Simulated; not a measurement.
System: Ta wire along [100], 4 atoms a period.

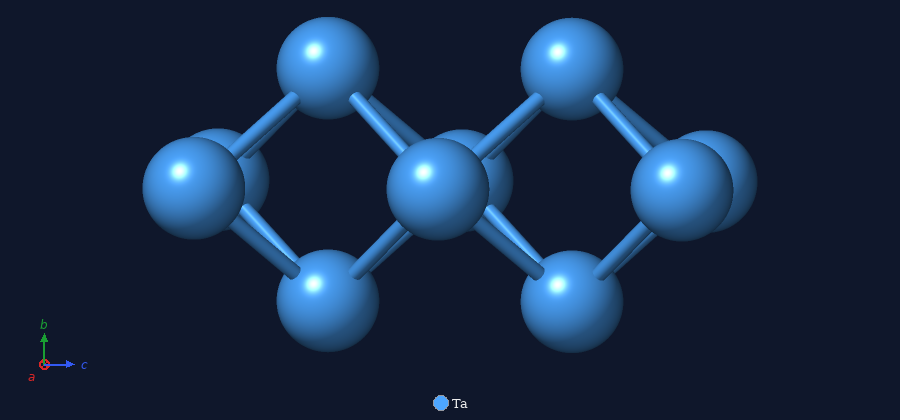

The structure (tantalum blue). 1×1×2 cells are drawn. Some periodic images of atoms are drawn too.

The cell holds 4 atoms: 4 Ta. Its edges and angles: a = 10.120 Å, b = 10.120 Å, c = 3.162 Å, α = 90.0°, β = 90.0°, γ = 90.0°. Vacuum lies along a and b. The structure's axis is c.

```xyz
4
Lattice="10.1200 0.0000 0.0000 0.0000 10.1200 0.0000 0.0000 0.0000 3.1615" Properties=species:S:1:pos:R:3
Ta    3.5601    5.0600    0.0000
Ta    6.5599    5.0600    0.0000
Ta    5.0600    3.5601    1.5808
Ta    5.0600    6.5599    1.5808
```

Level of theory: DFT PBE, plane waves, PAW; bands of a perfect wire; PAW set soft_1. Run with cutoff 420 eV, 1×1×26 k-mesh, smearing width 0.05 eV, PAW set soft 1. Spin-orbit coupling is left out.

Q: Give the electronic bands at this level of theory.

An even count of 52 valence electrons could fill 26 bands, but bands overlap in energy here, so the system is a metal. Of the bands kept, 2 cross the Fermi level on this path.

The electronic bands at the labelled points (eV, zero at the Fermi level):

| point | band 23 | band 24 | band 25 | band 26 | band 27 | band 28 | band 29 | band 30 |
| --- | --- | --- | --- | --- | --- | --- | --- | --- |
| Γ | -1.05 | -1.05 | -0.37 | -0.28 | -0.22 | 0.65 | 0.84 | 0.84 |
| Z | -1.38 | -1.38 | -0.58 | -0.58 | 0.74 | 0.74 | 1.67 | 1.67 |

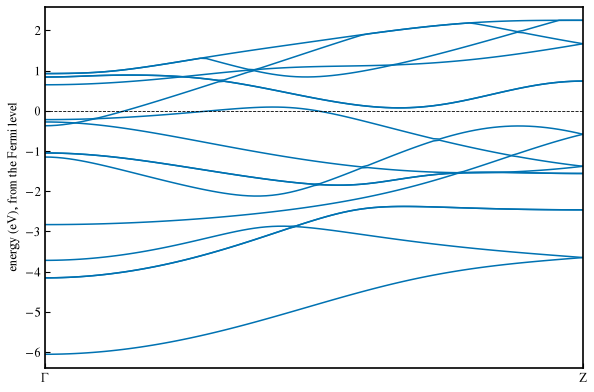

Electronic bands along the path.

Cost of the run (SCF, bands and DOS, PBE, Ta, 4 atoms, k-mesh 1×1×26, cutoff 420 eV): 6.2 s of wall time on 4 threads of Intel Xeon Platinum 8375C at 2.90GHz (Ice Lake), shared host.

[Logs are printed without paths, hosts, clocks, repeated set-up lines and the standing remarks that a program may print on its own settings, such as how far it seeks lower states.]

[Hosts, paths, dates, database ids (printed as entryN), source tags and the programs' standing remarks are cut or masked in the printed files.]
